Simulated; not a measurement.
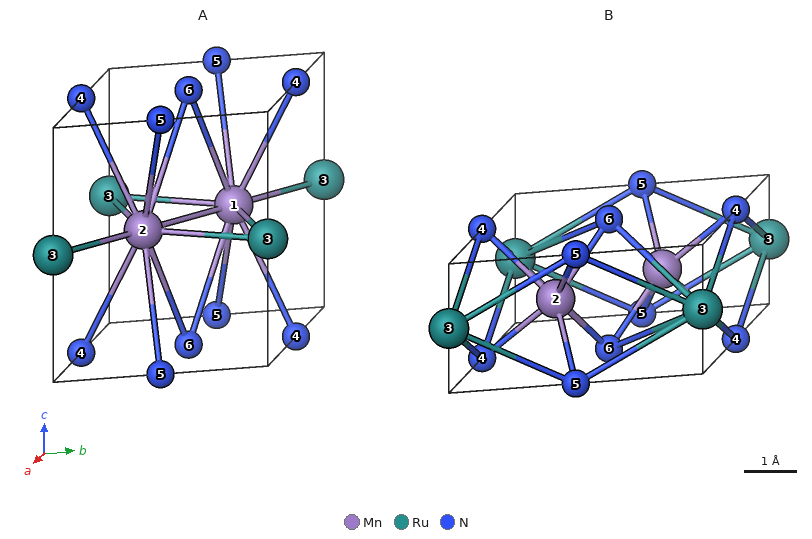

Two geometries of solid Mn2RuN3 (a generated structure, set up in P6/mmm) (coarse preliminary run), drawn at one scale. One is the start of a relaxation, the other its converged end. The picture is a ball-and-stick view of the cell of the calculation, seen slightly off an axis.

All numbers below come from DFT PBE, scalar-relativistic, plane waves, PAW. (plane-wave cutoff 420 eV; k-point mesh 6 × 6 × 4; occupations gaussian; smearing width 0.1 eV; collinear spin; cell and atoms relaxed; force threshold 0.04 eV/Å; at most 70 steps)

### Which of the two is the end point?

Structure B is the relaxed one. The atoms keep their places relative to the cell (all moves are under 0.005 Å). Cell: a = b 4.287 → 5.065 Å (+18.2 %), c 5.092 → 2.587 Å (−49.2 %). Volume −29.1 %. Some distances before and after: Mn1–Mn1 5.092 → 2.587 Å, Ru3–Ru3 5.092 → 2.587 Å, Mn1–N4 2.831 → 1.952 Å, Ru3–N4 3.328 → 2.844 Å. The space group stays P6/mmm (No. 191). Over 15 accepted moves (17 points after the start) the energy falls by 1897 meV per atom. All forces vanish by symmetry, so only the cell relaxes. Pressure: −10.56 GPa at the start and 0.21 GPa at the end. At 2 points the geometry stayed and the basis and grid were re-selected for the new cell (energy shift of 36.6 meV per atom at most each time). The program noted that the starting moments weren't kept. The run may lie on a higher electronic state than the lowest, so the end point isn't shown to be the ground-state structure.

Time and hardware: a run of the PBE cell relaxation behind this (6 atoms in its input) took 2.5 min on one thread of Intel Xeon 6975P-C (Granite Rapids), with a peak memory of 0.71 GiB. Launch command: `dft run input.yaml --threads 1 --pin off --max-ram 2560MiB --backend cpu --events-out ev --progress --plain --runs-dir out`. The host was shared with other jobs. The program was a development build.
